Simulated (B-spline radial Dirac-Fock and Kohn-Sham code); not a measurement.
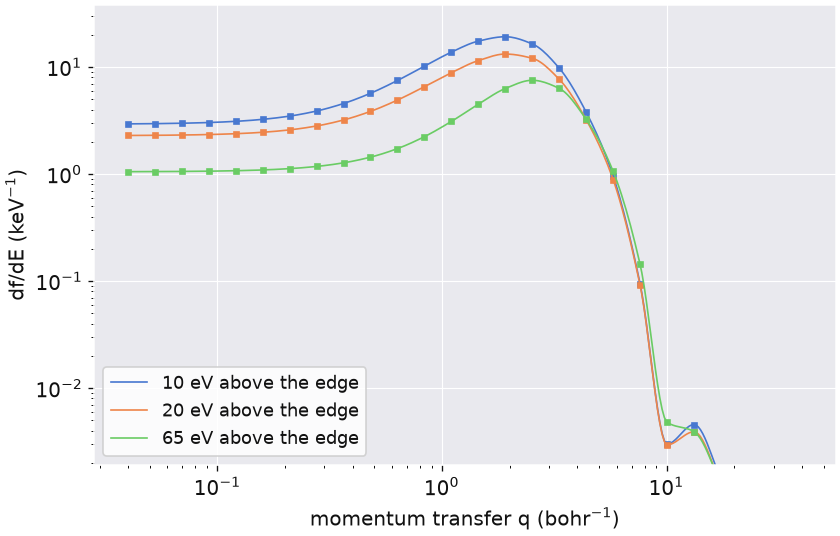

The generalised oscillator strength of one subshell against momentum transfer, at the energies in the key. Species: neutral radon, O2 (5p1/2) edge at 164.0 eV. Method: first Born approximation, a Dirac–Hartree–Slater potential with a Latter tail, continuum alone (no white lines) (computed with a B-spline radial code).

What is the optical limit 65 eV above the edge?

Answer. 1.05 keV⁻¹.

Is there a maximum at finite q at 65 eV above the edge?

Answer. Yes, 7.51 keV⁻¹ near q = 2.5 bohr⁻¹.
